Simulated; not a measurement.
# GeF: vibrational heat capacity

A single layer of GeF with a hexagonal cell, 4.1 Å from its lowest to its highest nuclei; a = 4.288 Å in the plane. The phonons behind the curve were computed with PBE by linear response on a 3 × 3 × 1 mesh of wavevectors (a plane-wave cutoff of 420 eV and 12 × 12 × 1 k-points).

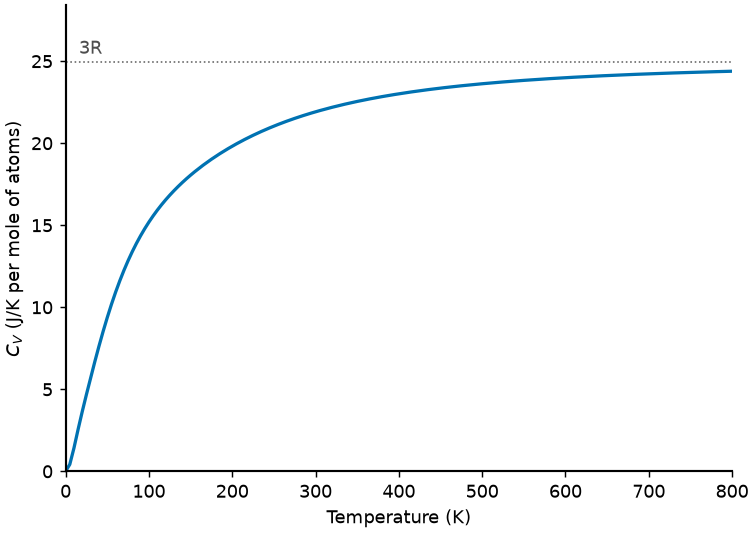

At 300 K the heat capacity is 21.9 J/K per mole of atoms, 88 % of the classical 3R = 24.9. It passes half of the classical value at 72 K. The highest phonon frequency is 666 cm⁻¹, which corresponds to 958 K: far below that temperature the stiffest modes are hardly excited. The calculation is harmonic and at constant volume, so a measured heat capacity at constant pressure lies somewhat higher at high temperature.

The run (DFPT phonons, PBE, GeF, 4 atoms, k-mesh 12×12×1, cutoff 420 eV, q-mesh 3×3×1) took 11 min on 4 threads of Arm Neoverse V1, shared host.
